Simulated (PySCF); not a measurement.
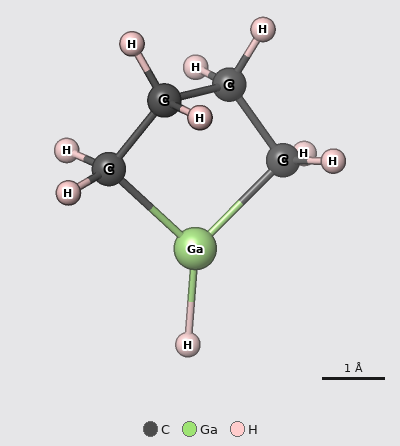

Fig. 1: The input geometry (ball-and-stick view, seen at a tilt). Sticks mark near contacts. Bond lengths as drawn: C–C 1.49 to 1.56 Å, C–Ga 2.05 to 2.07 Å, C–H 1.07 to 1.17 Å and Ga–H 1.65 Å.

## Run report: C4H9Ga, NMR shielding calculation

The run: NMR shielding calculation of C4H9Ga. Method and program: GIAO PBE0/pcSseg-1 NMR shielding, non-relativistic, gas phase (PySCF 2.14.0).

The geometry comes from this level: GFN2-xTB, MD frame at 625 fs, 200 K. It belongs to a series of runs on one base structure; here: MD frame at 625 fs, 200 K. Figures and captions count atoms from 1; the log counts them from 0 in places.

**What the program printed**
```
coarse grid: 50384 points
cycle   1  E = -2081.8738579330  dE = -2.597e-01  |g| = 1.033e+00  |ddm| = 3.348e+00
cycle   2  E = -2081.7649493135  dE =  1.089e-01  |g| = 1.276e+00  |ddm| = 1.387e+00
cycle   3  E = -2081.9917242549  dE = -2.268e-01  |g| = 8.828e-02  |ddm| = 9.218e-01
cycle   4  E = -2081.9933405654  dE = -1.616e-03  |g| = 4.072e-02  |ddm| = 1.115e-01
cycle   5  E = -2081.9937051881  dE = -3.646e-04  |g| = 4.993e-03  |ddm| = 3.653e-02
cycle   6  E = -2081.9937100297  dE = -4.842e-06  |g| = 1.024e-03  |ddm| = 5.537e-03
final grid: 106472 points
cycle   7  E = -2081.9937252409  dE =  1.377e-07  |g| = 1.345e-03  |ddm| = 2.717e-03
cycle   8  E = -2081.9937247538  dE =  4.870e-07  |g| = 1.925e-03  |ddm| = 3.090e-03
cycle   9  E = -2081.9937257112  dE = -9.573e-07  |g| = 6.091e-05  |ddm| = 1.822e-03
cycle  10  E = -2081.9937257121  dE = -9.550e-10  |g| = 2.146e-05  |ddm| = 8.132e-05
```

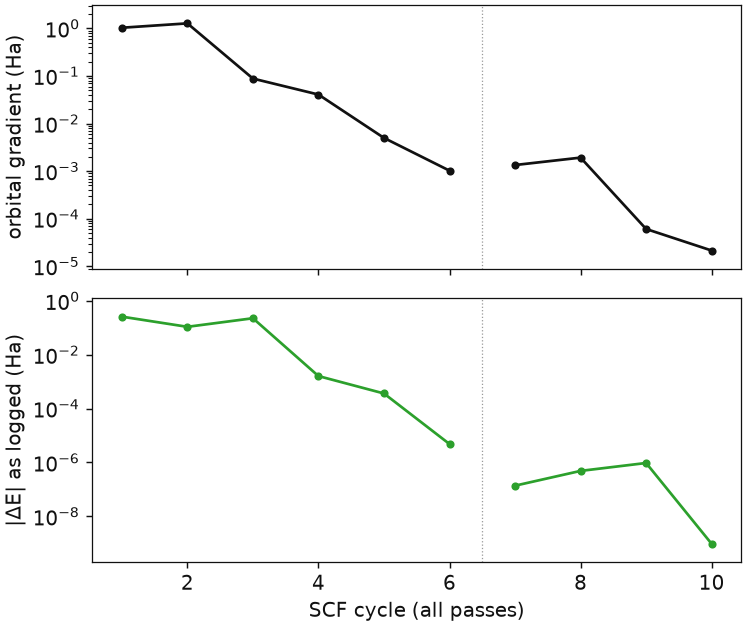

Fig. 2: Convergence of the self-consistent field: orbital gradient and size of the energy change against the SCF cycle. The dotted line marks the change from a coarse to the final integration grid. The first 6 cycles use a coarse grid, the final grid takes over at cycle 7, and the field converges after 10 cycles in all.

```
converged SCF energy = -2081.9937257121

GIAO shielding tensors (ppm)
atom      isotropic    diamagn.    paramagn.     s11        s22        s33       span
  0 C      148.310     247.562     -99.252    139.603    144.584    160.744     21.142
  1 C      147.747     248.443    -100.696    127.333    148.681    167.228     39.895
  2 C      168.190     251.438     -83.249    148.763    167.260    188.546     39.784
  3 Ga    1050.268    2636.574   -1586.306    852.621   1011.413   1286.771    434.150
  4 C      164.837     251.057     -86.221    146.029    159.481    189.000     42.971
  5 H       29.093      30.458      -1.365     23.766     27.721     35.792     12.026
  6 H       29.185      29.502      -0.317     24.739     26.973     35.843     11.104
  7 H       30.010      31.287      -1.277     24.908     28.404     36.719     11.812
  8 H       28.904      30.500      -1.596     23.256     27.764     35.693     12.437
  9 H       30.865      29.790       1.075     25.353     28.318     38.924     13.572
 10 H       30.955      30.630       0.326     25.684     28.953     38.229     12.545
 11 H       23.608      25.877      -2.268     18.570     20.004     32.252     13.682
 12 H       31.772      31.072       0.700     26.873     28.755     39.688     12.815
 13 H       30.307      29.942       0.366     25.884     28.016     37.022     11.138
```

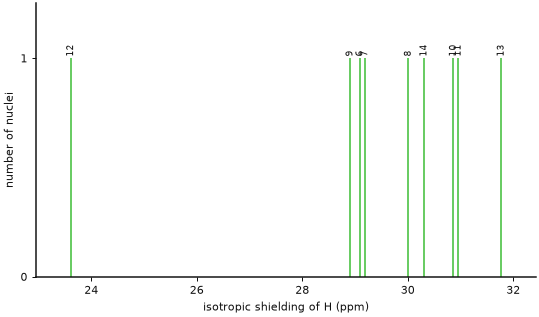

Fig. 3: Isotropic shieldings of the hydrogen nuclei in this fixed geometry, labelled by atom number; shielding grows to the right, so chemical shift grows to the left. The least shielded is H12 (23.6 ppm), the most shielded H13 (31.8 ppm).

This output came from the following input.

**Input file**
```
{"job": {"kind": "nmr", "xc": "PBE0", "basis": "pcSseg-1", "pop": false}, "charge": 0, "multiplicity": 1}
C      0.202500    -1.187800     0.634000
C     -1.099200    -0.463500     0.161200
C     -1.062500     1.083200     0.310100
Ga     0.932700     1.344500    -0.099000
C      1.382700    -0.675200    -0.123900
H      0.068600    -2.260600     0.545200
H      0.332900    -0.964000     1.770400
H     -1.241200    -0.682100    -0.927900
H     -1.926600    -0.968400     0.680200
H     -1.351800     1.303400     1.342700
H     -1.735700     1.501000    -0.405400
H      1.813200     2.661400    -0.556200
H      1.381400    -1.035000    -1.146200
H      2.361300    -0.971000     0.235600
```

The first line tells a small driver script what to run in PySCF; the rest is the geometry in Å.

Launched with:
```bash
OMP_NUM_THREADS=1 python <driver script> task.json out
```

**Results in brief**

```csv
quantity,value
outcome,converged
total energy,−2081.993726 hartree
HOMO,−6.95 eV
LUMO,−1.32 eV
dipole moment,0.29 D
"isotropic shielding, C",147.7 to 168.2 ppm
"isotropic shielding, Ga",1050.3 ppm
"isotropic shielding, H",23.6 to 31.8 ppm
hardware,"1 CPU thread, shared host"
wall time,40 s
peak memory,0.83 GiB
```

**Remarks**

Spin–orbit coupling is left out, which matters for the heavy atoms.

Hardware used: one thread of Intel Xeon at 2.5 GHz. The machine was shared with other jobs.
